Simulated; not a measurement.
CH$_{6}$Si···NH$_{3}$···HF

```json
{"atom": "Si", "x (Å)": "-1.2515", "y (Å)": "-0.8160", "z (Å)": "0.3967"}
{"atom": "C", "x (Å)": "-0.5415", "y (Å)": "-0.4672", "z (Å)": "2.0826"}
{"atom": "H", "x (Å)": "-0.2911", "y (Å)": "-1.5763", "z (Å)": "-0.4541"}
{"atom": "H", "x (Å)": "-2.5042", "y (Å)": "-1.6184", "z (Å)": "0.4719"}
{"atom": "H", "x (Å)": "-1.5791", "y (Å)": "0.4448", "z (Å)": "-0.3295"}
{"atom": "H", "x (Å)": "1.6667", "y (Å)": "1.2528", "z (Å)": "-2.7618"}
{"atom": "N", "x (Å)": "1.0809", "y (Å)": "0.8067", "z (Å)": "-2.0666"}
{"atom": "H", "x (Å)": "1.5790", "y (Å)": "1.0341", "z (Å)": "-0.5475"}
{"atom": "F", "x (Å)": "1.8346", "y (Å)": "1.1426", "z (Å)": "0.3806"}
{"atom": "H", "x (Å)": "0.3719", "y (Å)": "0.1210", "z (Å)": "1.9718"}
{"atom": "H", "x (Å)": "-0.3030", "y (Å)": "-1.3978", "z (Å)": "2.6023"}
{"atom": "H", "x (Å)": "-1.2523", "y (Å)": "0.0932", "z (Å)": "2.6938"}
{"atom": "H", "x (Å)": "1.0503", "y (Å)": "-0.1853", "z (Å)": "-2.2699"}
{"atom": "H", "x (Å)": "0.1393", "y (Å)": "1.1660", "z (Å)": "-2.1702"}
```

The reactant side of a reaction path; geometry: PBE0-D4/def2-TZVP.

Method: RKS PBE0-D4/def2-TZVPP.

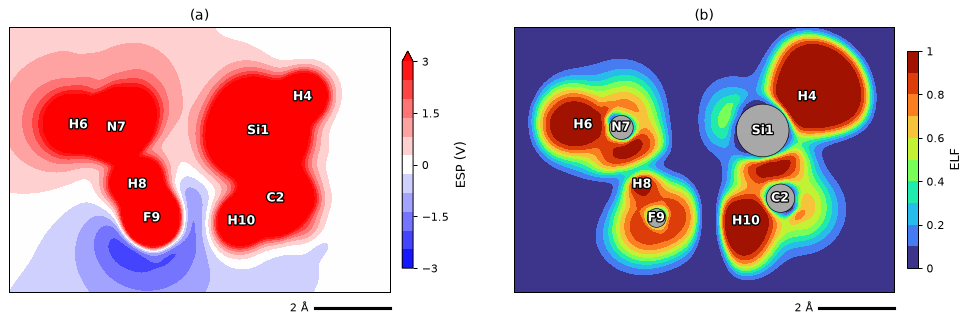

Figure 1. (a) electrostatic potential; (b) electron localisation function on the plane of atoms C2, Si1 and H4. Grey discs cover the atomic cores in the ELF map.

### What do the fields say about this system?

The plane passes through Si, C, H, N and F nuclei.
N7···H8 (1.61 Å): the ELF peaks at about 0.95 between the atoms; by its geometry a hydrogen bond between the two molecules, with no shared pair.
C–Si (1.86 Å): the ELF peaks at about 0.95 between the atoms: a covalent bond.
F–H (0.97 Å): the ELF climbs to about 0.95 towards the hydrogen, as it does in any bond to H; a covalent bond by its length.
N–H (1.01 Å): the ELF climbs to about 1 towards the hydrogen (a covalent bond by its length).
C–H (1.09 Å): the ELF climbs to about 1 towards the hydrogen: a covalent bond by its length.
The ELF also peaks beside F9, away from the bonds: lone-pair regions.
Outside the dense part of the complex the potential is most negative (−2.2 V) near F9.

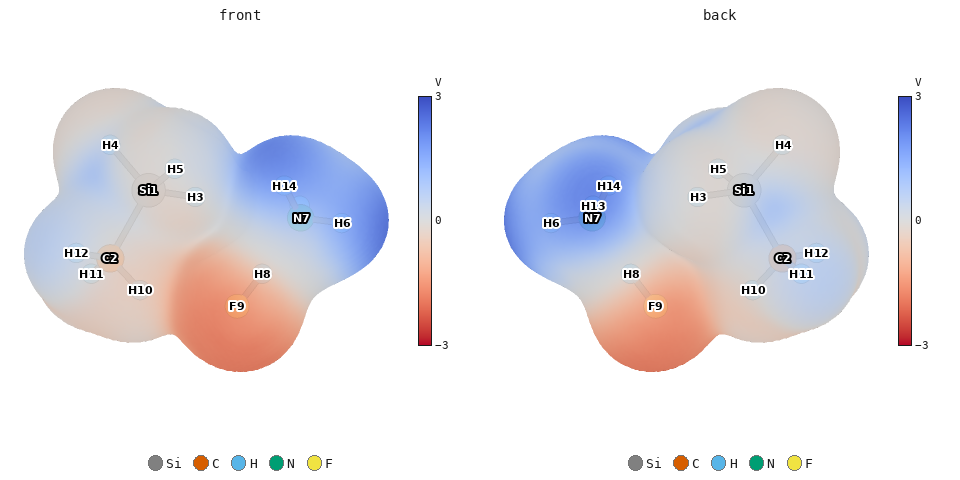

Figure 2. The electrostatic potential painted on the density surface at 0.002 e/bohr³, seen from the front and from behind; red is negative and blue positive.

### Where is the surface potential most negative and most positive?

The most negative region (about −1.9 V) lies over F9, the most positive (about +2.3 V) over H6.

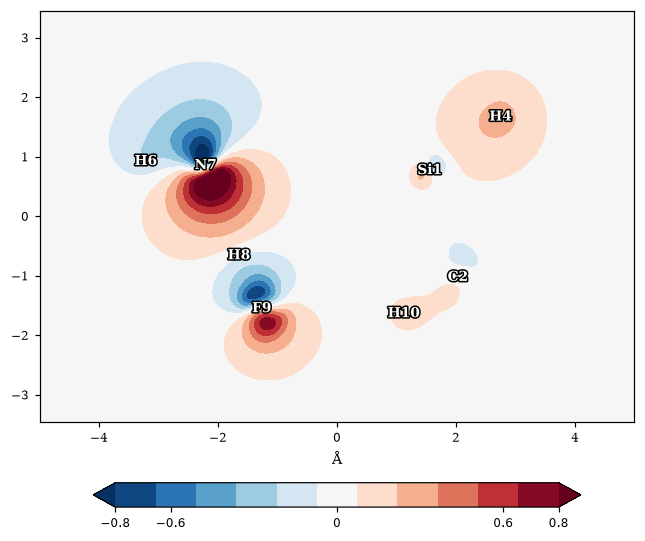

Figure 3. The HOMO−1 on the plane of atoms Si1, C2 and H10 (values in Å⁻³ᐟ²; the overall sign is arbitrary).

### What is the character of this orbital?

It lies mainly on N7 (about 55 %) and F9 (about 15 %). Its energy is −9.13 eV.

The PBE0-D4/def2-TZVPP run behind this (14 atoms in its input) took 11 s of wall time on 8 threads of AMD EPYC. The command was `dft run in.yaml --threads 8 --pin off --events-out ev --progress --plain --max-ram 19148MiB`. The host was shared with other jobs. The program was a development build.
